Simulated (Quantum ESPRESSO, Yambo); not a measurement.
# ZrS2 (1T monolayer): G0W0 with Yambo, start to end, part 2 of 2

Wanted: ground state, empty states, screening and self-energy for ZrS2 (1T monolayer).

Quantum ESPRESSO 7.5 and Yambo 5.3.0; PBE and many-body steps on it, plane waves. Known limits of the many-body steps: not at the basis limit; no spin-orbit coupling.

So far. Step 3 (Bands along the symmetry lines): The gap is 1.208 eV, −0.022 eV from the run before at this level. Step 4 (Empty states on the mesh, 6×6×1 mesh, 100 bands): On this mesh the gap is 1.208 eV.

### Step 5. Conversion and set-up

This step: Yambo 5.3.0; conversion and set-up on PBE, plane waves, norm-conserving pseudopotentials.

The states are converted to the many-body program's format and the q mesh is built.

The run is started by

```bash
(cd o/x.save; p2y > p2y.log; mv SAVE ../..); yambo > setup.log
```

The program printed:

```text
 Yambo, version 5.3.0

 [02] CORE Variables Setup
 =========================

  [02.01] Unit cells
  ==================

  Cell kind             :  HCP
  Atoms in the cell     :  Zr  S
  number of Zr atoms    :  1
  number of S  atoms    :  2

  List of atomic masses
  Mass of Zr    :  91.22400
  Mass of S     :  32.06000

  List of atomic coordinates    : [cc]
  Zr1       :   0.00000   0.00000  15.11781  order 1
  S1       : -0.22259E-09   4.0249       17.851      order 2
  S2       :   3.48568   2.01246  12.38494  order 3

  Alat factors          :   6.97137   6.03738  30.23562 [a.u.]
  Direct lattice volume :   1272.58    [a.u.]
  Direct lattice vectors:  A[ 1 ]  A[ 2 ]  A[ 3 ]
   A[ 1 ]:   1.0000     -0.62601E-10   0.0000      [iru]
    6.9714     -0.37795E-09   0.0000      [cc]
   A[ 2 ]: -0.500000  1.000000  0.000000  [iru]
  -3.485683  6.037380  0.000000  [cc]
   A[ 3 ]:  0.000000  0.000000  1.000000  [iru]
    0.00000   0.00000  30.23562  [cc]

  Recip. lattice volume :  0.194919 [a.u.]
  Recip. lattice vectors:  B[ 1 ]  B[ 2 ]  B[ 3 ]
   B[ 1 ]:  1.000000  0.500000  0.000000  [iku]
   0.901285  0.520357 -0.000000  [cc]
   B[ 2 ]:  0.62601E-10   1.0000       0.0000      [iku]
   0.56421E-10   1.0407      -0.0000      [cc]
   B[ 3 ]:  0.000000  0.000000  1.000000  [iku]
  -0.000000 -0.000000  0.207807  [cc]

  [02.02] Symmetries
  ==================

  Inversion symmetry    : yes
  Spatial inversion     : yes
  Inversion index       :   7
  K-space Time-reversal : no
  Magnetic symmetries   : no
  Group table correct   : yes
  Symmetries units      :  [cc]

   [S  1]:   1.0000      0.40620E-26   0.0000      0.49509E-16   1.0000       0.0000       0.0000       0.0000       1.0000
   [S  2]:   1.0000     -0.10843E-09   0.0000     -0.62601E-10  -1.0000       0.0000       0.0000       0.0000      -1.0000
   [S  3]: -0.500000  0.866025  0.000000 -0.866025 -0.500000  0.000000  0.000000  0.000000  1.000000
[...]
[S 11]:  0.500000  0.866025  0.000000  0.866025 -0.500000  0.000000  0.000000  0.000000  1.000000
   [S 12]:  0.500000 -0.866025  0.000000 -0.866025 -0.500000  0.000000  0.000000  0.000000  1.000000

  [02.03] Reciprocal space
  ========================

  nG shells         :   3629
  nG charge         :   75831
  nG WFs            :  11819
  nC WFs            :   9571
  G-vecs. in first 80 shells:  [ Number ]
     1    3    5    7    9   11   17   29   41
    53   55   67   69   81   93   95  107  113
   125  137  139  151  163  175  177  189  195
[...]
787   799   801   825   837   849   861   873
  ...
  Shell energy in first 80 shells:  [ mHa ]
[...]
4232.02      4237.26      4325.37      4330.60      4568.11      4733.87      4773.57      4778.80      4848.81
    4858.19      4873.88      4895.48      4960.25      5068.21      5172.68      5219.36      5273.67      5275.41
[...]
K/Q-points units:
  rlu = crystal or reduced units; cc = cartesian coordinates; iku = interal k-units

  K [1]          [rlu]:  0.000000  0.000000  0.000000
         WF components:   9571
  K [2]          [rlu]:  0.27023E-27  0.16667       0.0000
         WF components:   9531
  K [3]          [rlu]:  0.54046E-27  0.33333       0.0000
         WF components:   9500
  K [4]          [rlu]:  0.88828E-26 -0.50000       0.0000
         WF components:   9430
  K [5]          [rlu]:  0.166667  0.166667  0.000000
         WF components:   9513
  K [6]          [rlu]:  0.166667  0.333333  0.000000
         WF components:   9468
  K [7]          [rlu]:  0.333333  0.333333  0.000000
         WF components:   9498

  [02.05] Energies & Occupations
  ==============================

  [X] === General ===
  [X] Electronic Temperature                        :  0.000000  0.000000 [eV K]
  [X] Bosonic    Temperature                        :  0.000000  0.000000 [eV K]
  [X] Finite Temperature mode                       : no
  [X] El. density                                   :  0.12727E+24 [cm-3]
  [X] Fermi Level                                   : -1.616071 [eV]

  [X] === Gaps and Widths ===
  [X] Conduction Band Min                           :  1.207987 [eV]
  [X] Valence Band Max                              :  0.000000 [eV]
  [X] Filled Bands                                  :  12
  [X] Empty Bands                                   :   13  100
  [X] Direct Gap                                    :  1.689272 [eV]
  [X] Direct Gap localized at k                     :  1
  [X] Indirect Gap                                  :  1.207987 [eV]
  [X] Indirect Gap between kpts                     :   1   4
  [X] Last valence band width                       :  1.504585 [eV]
  [X] 1st conduction band width                     :  1.169630 [eV]

  E @ K [1]:  [eV]
  -48.90545 -26.95781 -26.81258 -26.81258 -12.33709 -11.19355  -3.63835  -2.60316
[...]
occ @ K [1]
[...]
E @ K [2]:  [eV]
[...]
occ @ K [2]
[...]
E @ K [3]:  [eV]
[...]
occ @ K [3]
[...]
E @ K [4]:  [eV]
[...]
occ @ K [4]
[...]
E @ K [5]:  [eV]
[...]
occ @ K [5]
[...]
E @ K [6]:  [eV]
[...]
occ @ K [6]
[...]
E @ K [7]:  [eV]
[...]
occ @ K [7]
[...]
2.000000  2.000000  2.000000  2.000000  0.000000  0.000000  0.000000  0.000000
   0.000000  0.000000  0.000000  0.000000  0.000000  0.000000  0.000000  0.000000

 [03] Transferred momenta grid and indexing
 ==========================================

 IBZ Q-points                                      :   7
 BZ  Q-points                                      :   36

 K/Q-points units:
 rlu = crystal or reduced units; cc = cartesian coordinates; iku = interal k-units

 Q [1]          [rlu]:  0.000000  0.000000  0.000000
 Q [2]          [rlu]:  0.95280E-17  0.16667       0.0000
 Q [3]          [rlu]:  0.19056E-16  0.33333       0.0000
 Q [4]          [rlu]: -0.28584E-16 -0.50000       0.0000
 Q [5]          [rlu]:  0.166667  0.166667  0.000000
 Q [6]          [rlu]:  0.166667  0.333333  0.000000
 Q [7]          [rlu]:  0.333333  0.333333  0.000000

  [03.01] X indexes
  =================

   [03.01.01] Sigma indexes
   ========================

 [06] Game Over & Game summary
```

### Step 6. Screening and self-energy, 6×6×1 mesh, 100 bands, screening to 108.8 eV

G0W0 replaces the xc potential by the self-energy, built once from these orbitals. Only a window of levels is corrected, while the sums run over the empty bands that the input names.

This step: G0W0 on PBE, plane waves, norm-conserving pseudopotentials.

Contents of gw1.in:

```
HF_and_locXC
gw0
dyson
ppa
em1d
rim_cut
rim_w
RandQpts= 3000000
RandGvec= 100 RL
CUTGeo= "slab z"
RandGvecW= 9 RL
EXXRLvcs= 58 Ry
VXCRLvcs= 232 Ry
Chimod= "HARTREE"
% BndsRnXp
 1 | 100 |
%
NGsBlkXp= 8 Ry
% LongDrXp
 1 | 1 | 0 |
%
% GbndRnge
 1 | 100 |
%
DysSolver= "n"
ExtendOut
PPAPntXp= 27.21138 eV
% QPkrange
 1 | 1 | 11 | 14 |
 4 | 4 | 11 | 14 |
%
```

The run is started by

```bash
OMP_NUM_THREADS=2 mpirun -n 4 yambo -F gw1.in -J gw1 -C gw1 > gw1.log
```

The program printed:

```text
 Yambo, version 5.3.0

 [02] CORE Variables Setup
 =========================

  [... cell, symmetries and grids as in the set-up ...]

  [02.05] Energies & Occupations
  ==============================

  [X] === General ===
  [X] Electronic Temperature                        :  0.000000  0.000000 [eV K]
  [X] Bosonic    Temperature                        :  0.000000  0.000000 [eV K]
  [X] Finite Temperature mode                       : no
  [X] El. density                                   :  0.12727E+24 [cm-3]
  [X] Fermi Level                                   : -1.616071 [eV]

  [X] === Gaps and Widths ===
  [X] Conduction Band Min                           :  1.207987 [eV]
  [X] Valence Band Max                              :  0.000000 [eV]
  [X] Filled Bands                                  :  12
  [X] Empty Bands                                   :   13  100
  [X] Direct Gap                                    :  1.689272 [eV]
  [X] Direct Gap localized at k                     :  1
  [X] Indirect Gap                                  :  1.207987 [eV]
  [X] Indirect Gap between kpts                     :   1   4
  [X] Last valence band width                       :  1.504585 [eV]
  [X] 1st conduction band width                     :  1.169630 [eV]

 [03] Transferred momenta grid and indexing
 ==========================================

 IBZ Q-points                                      :   7
 BZ  Q-points                                      :   36

 K/Q-points units:
 rlu = crystal or reduced units; cc = cartesian coordinates; iku = interal k-units

 Q [1]          [rlu]:  0.000000  0.000000  0.000000
 Q [2]          [rlu]:  0.95280E-17  0.16667       0.0000
 Q [3]          [rlu]:  0.19056E-16  0.33333       0.0000
 Q [4]          [rlu]: -0.28584E-16 -0.50000       0.0000
 Q [5]          [rlu]:  0.166667  0.166667  0.000000
 Q [6]          [rlu]:  0.166667  0.333333  0.000000
 Q [7]          [rlu]:  0.333333  0.333333  0.000000

 [04] Coloumb potential Random Integration (RIM)
 ===============================================

 Performing RIM of v_slab

  [04.01] RIM initialization
  ==========================

  * Diagonal components only detected *

  8 x (sBL volume)        :  0.043315 [a.u.]
  sBZ random points       :  3000000
  Points outside the sBZ  :  24000829
  RL volume               :  0.194919 [a.u.]
  Integrated volume       :  0.194912 [a.u.]

  [04.02] RIM integrals
  =====================

  Gamma point sphere radius             :  0.040727 [a.u.]
  Points outside the sphere             :  2398884
  [Int_sBZ(q=0) 1/q^2]*(Vol_sBZ)^(-1/3) =:  7.554107
                                 should be <:  7.795600

  Summary of Coulomb integrals for non-metallic bands |Q|[au] RIM/Bare

  Q [1] 0.100000E-4 0.969022 * Q [2] 0.173452 1.029086
  Q [5] 0.300428 1.033038 * Q [3] 0.346905 1.028311
  Q [6] 0.458912 1.018885 * Q [4] 0.520357 1.015272
  Q [7] 0.600856 1.011520
  Non-periodic chartesian directions : none
  Optical renormalization            :  30.23562 [au]
  Polarizability dimension           : length

 [05] Coloumb potential CutOffslab
 =================================

 Cut directionsZ
 Slab Cutoff:Z
 Symmetry test passed : yes

 [06] Dipoles
 ============

  [06.01] Setup: observables and procedures
  =========================================

  [WARNING] [x,Vnl] slows the Dipoles computation. To neglect it rename the ns.kb_pp file

 [07] Dynamic Dielectric Matrix (PPA)
 ====================================

 [WR./gw1//ndb.pp]---------------------------------------------------------------
  Brillouin Zone Q/K grids (IBZ/BZ)                :    7   36    7   36
  RL vectors                                       :  11833 [WF]
  Coulomb cutoff potential                         : slab z
  Electronic Temperature                           :  0.000000 [K]
  Bosonic    Temperature                           :  0.000000 [K]
  PPA    diel. fun.  energies                      : Perdew, Burke & Ernzerhof(X)+Perdew, Burke & Ernzerhof(C)
  wavefunctions                                    : Perdew, Burke & Ernzerhof(X)+Perdew, Burke & Ernzerhof(C)
  Global Gauge                                     : length
  X matrix size                                    :   525
  X band range                                     :    1  100
  X e/h energy range                               : -1.000000 -1.000000 [eV]
  X Time ordering                                  : R
  X Hxc Kernel                                     : HARTREE
  X Drude frequency                                :  0.000000  0.000000
  X poles                                          :  100.0000 [o/o]
  RL vectors in the sum                            :  11833
  [r,Vnl] included                                 : yes
  Field direction                                  :  0.707107E-5  0.707107E-5   0.00000
  BZ energy Double Grid                            : no
  BZ energy DbGd points                            : 0
  BZ Q point size factor                           : -1.000000
  X Optical Averaged directions                    : none

 [08] Local Exchange-Correlation + Non-Local Fock
 ================================================

 [VXC] Plane waves :   75831
 [EXS] Plane waves :   9583

 QP @ state[ 1 ] K range:  1  1
 QP @ state[ 1 ] b range:  11  14
 QP @ state[ 2 ] K range:   4   4
 QP @ state[ 2 ] b range:  11  14

 [xc] Functional : Perdew, Burke & Ernzerhof(X)+Perdew, Burke & Ernzerhof(C)
 [xc] LIBXC used to calculate xc functional
  PP Number of Atomic Species                      :  2
  NLCC RL compoments                               :   75831
  PP Number of Atomic Species                      :  2
  NLCC RL compoments                               :   75831

 [xc] E_xc :  -10.43635 [Ha]
      E_xc :  -20.87270 [Ry]

  Local XC kind (lXC) : Perdew, Burke & Ernzerhof(X)+Perdew, Burke & Ernzerhof(C)
  Non-Local XC kind (nlXC) : Hartree-Fock

  Corrections @ K [1] :  [eV]
 <11|nlXC|11> = -15.89479 -0.86143E-17 <11|lXC|11> = -13.53558  0.000000
 <12|nlXC|12> = -15.89479 -0.20940E-16 <12|lXC|12> = -13.53558  0.000000
 <13|nlXC|13> = -8.591597  0.27637E-17 <13|lXC|13> = -13.98051  0.000000
 <14|nlXC|14> = -8.591585 -0.61383E-18 <14|lXC|14> = -13.98051  0.000000

  Corrections @ K [4] :  [eV]
 <11|nlXC|11> = -15.70093 -0.49630E-17 <11|lXC|11> = -12.61017  0.000000
 <12|nlXC|12> = -16.08758  0.18720E-16 <12|lXC|12> = -13.17224 -0.94408E-16
 <13|nlXC|13> = -8.413615 -0.72554E-18 <13|lXC|13> = -12.97818  0.000000
 <14|nlXC|14> = -8.692662 -0.62807E-18 <14|lXC|14> = -15.30924  0.000000

 [09] Dyson equation: Newton solver
 ==================================

  [09.01] RIM-W interpolation
  ===========================

  [WARNING] RIM-W works only for 2D semiconductors with slab cutoff
  Found compatible q grid: 2D
  q_min[ 1 ]:  0.16667      0.11043E-11   0.0000     [rlu]
   0.166667  0.083333  0.000000 [iku]
  q_min[ 2 ]:  0.95280E-17  0.16667       0.0000     [rlu]
   0.10433E-10  0.16667       0.0000     [iku]
  G-vectors :   9
  G-vectors loaded:   63
  Number of interpolated frequencies:  2

  Evaluating coefficients q = 0
  Evaluating coefficients q = 0

  [09.02] RIM-W integrals
  =======================

  8 x (sBL volume)        :  0.043315 [a.u.]
  sBZ random points       :  3000000
  Points outside the sBZ  :  24000829
  RL volume               :  0.194919 [a.u.]
  Integrated volume       :  0.194912 [a.u.]

  [09.03] RIM integrals
  =====================

  Comparison between head Wc = W - v averages: < Wc > [au] RIM-W/RIM

   < -Wc [Q = 1] > 0.330130E-1 0.415979E-4 * < -Wc [Q = 2] > 0.004774 0.004591
   < -Wc [Q = 3] > 0.861946E-3 0.844917E-3 * < -Wc [Q = 4] > 0.295469E-3 0.292471E-3
   < -Wc [Q = 5] > 0.001253 0.001223 * < -Wc [Q = 6] > 0.414562E-3 0.409769E-3
   < -Wc [Q = 7] > 0.199472E-3 0.198080E-3

  Comparison between head Wc = W - v averages: < Wc > [au] RIM-W/RIM

   < -Wc [G = 1,G`=0] > 0.330130E-1 0.415979E-4 * < -Wc [G = 2,G`=0] >-0.002136 0.000000
   < -Wc [G = 3,G`=0] >-0.002136 0.000000 * < -Wc [G = 4,G`=0] > 0.501533E-4  0.00000
   < -Wc [G = 5,G`=0] > 0.501343E-4  0.00000 * < -Wc [G = 6,G`=0] > 0.115215E-3  0.00000
   < -Wc [G = 7,G`=0] > 0.115249E-3  0.00000 * < -Wc [G = 8,G`=0] >-0.327881E-4  0.00000
   < -Wc [G = 9,G`=0] >-0.327937E-4  0.00000

 [10] G0W0 (W PPA)
 =================

 [  GW  ] Bands range     :    1  100
 [GW/PPA] G damping       :  0.100000 [eV]

 QP @ state[ 1 ] K range:  1  1
 QP @ state[ 1 ] b range:  11  14
 QP @ state[ 2 ] K range:   4   4
 QP @ state[ 2 ] b range:  11  14

  Sc/G bands                                       :    1  100
  Sc/G damping                                     :  0.100000 ev
  Sc bands terminator                              : no
  Sx RL components                                 :   9583

  QP @ state[ 1 ] K range                          :  1  1
  QP @ state[ 1 ] b range                          :  11  14
  QP @ state[ 2 ] K range                          :   4   4
  QP @ state[ 2 ] b range                          :  11  14
  GF energies kind                                 : Perdew, Burke & Ernzerhof(X)+Perdew, Burke & Ernzerhof(C)
  GF WF`s kind                                     : Perdew, Burke & Ernzerhof(X)+Perdew, Burke & Ernzerhof(C)
  Xs energies kind                                 : Perdew, Burke & Ernzerhof(X)+Perdew, Burke & Ernzerhof(C)
  Xs WF`s kind                                     : Perdew, Burke & Ernzerhof(X)+Perdew, Burke & Ernzerhof(C)

 [14] Game Over & Game summary
```

This step gave:

```
G0W0 gap on the points computed              : 2.707 eV
starting gap on the mesh                     : 1.208 eV
k of the valence top                         : 0, 0, 0
k of the conduction bottom                   : 0, -0.5, 0
least direct G0W0 gap on the computed points : 3.399 eV
Z at the valence top                         : 0.7470
Z at the conduction bottom                   : 0.7581
```

The gap on the mesh goes from 1.21 eV to 2.71 eV, a correction of +1.50 eV. The start differs from the 1.23 eV found before because the two sample other k points.

Limits: finite bands, cutoff and mesh; no spin-orbit coupling. v1 is the top filled band, c1 the lowest empty one. The levels before and after the correction (eV, zero at the valence-band top of each column):

```csv
,conduction bottom,valence top
Kohn-Sham,1.21,0.00
G0W0,2.71,0.00
```

```csv
,level,energy (eV)
Kohn-Sham,Γ v2-v1,0.000
Kohn-Sham,Γ c1-c2,1.689
Kohn-Sham,(0 -0.5 0) v2,-1.101
Kohn-Sham,(0 -0.5 0) v1,-0.927
Kohn-Sham,(0 -0.5 0) c1,1.208
Kohn-Sham,(0 -0.5 0) c2,3.352
G0W0,Γ v2-v1,0.000
G0W0,Γ c1-c2,3.399
G0W0,(0 -0.5 0) v2,-1.269
G0W0,(0 -0.5 0) v1,-1.033
G0W0,(0 -0.5 0) c1,2.707
G0W0,(0 -0.5 0) c2,5.292
```

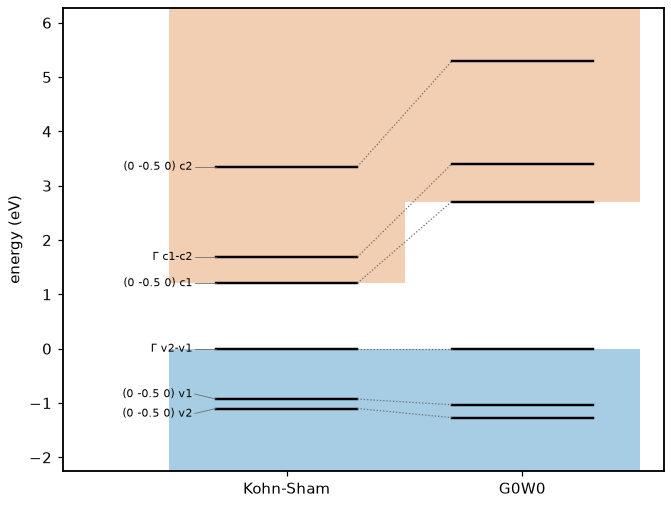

Levels before and after the correction. Shaded: valence and conduction bands.

### Step 7. Where the time went

Times are wall times on the hardware named with each run, good to a factor of about two.

```csv
step,time,memory (GiB)
ground state,9.6 s,0.78
bands along the symmetry lines,5.5 s,0.72
empty states on the mesh,11 s,0.8
```

### Step 8. Summary of results

| Quantity | Value |
| --- | --- |
| PBE gap | 1.21 eV, indirect |
| G0W0 gap on the mesh | 2.71 eV |
| GW settings | 6×6×1 mesh, 100 bands, screening to 108.8 eV, Godby-Needs plasmon pole |
| known limits | not at the basis limit; no spin-orbit coupling |

What this shows: G0W0 moves the gap on the mesh from 1.21 eV to 2.71 eV (+1.50 eV), with Z of 0.75 and 0.76 at the edges. Only 2 of the mesh's irreducible points were corrected, so a valley elsewhere could overtake. The dearest step here is «screening and self-energy». Bands and cutoff are finite, so the gap is not at the basis limit. The miss can reach some tenths of an eV and take either sign; the mesh is an error of its own. In the G0W0 run levels were corrected at 2 k points alone, so a gap called «on the mesh» is the least over those, and an edge elsewhere would be missed. The many-body steps are scalar-relativistic: spin-orbit coupling is not in them.

[Paths, hosts, dates, memory and timing lines, banners, echoed tables and standing remarks are left out of the program output.]

[Logs are printed without paths, hosts, clocks, repeated set-up lines and the standing remarks that a program may print on its own settings, such as how far it seeks lower states.]

[Runs of the session that timed out or met a known fault of the program may be left out.]

[Hosts, paths, dates, database ids (printed as entryN), source tags and the programs' standing remarks are cut or masked in the printed files.]
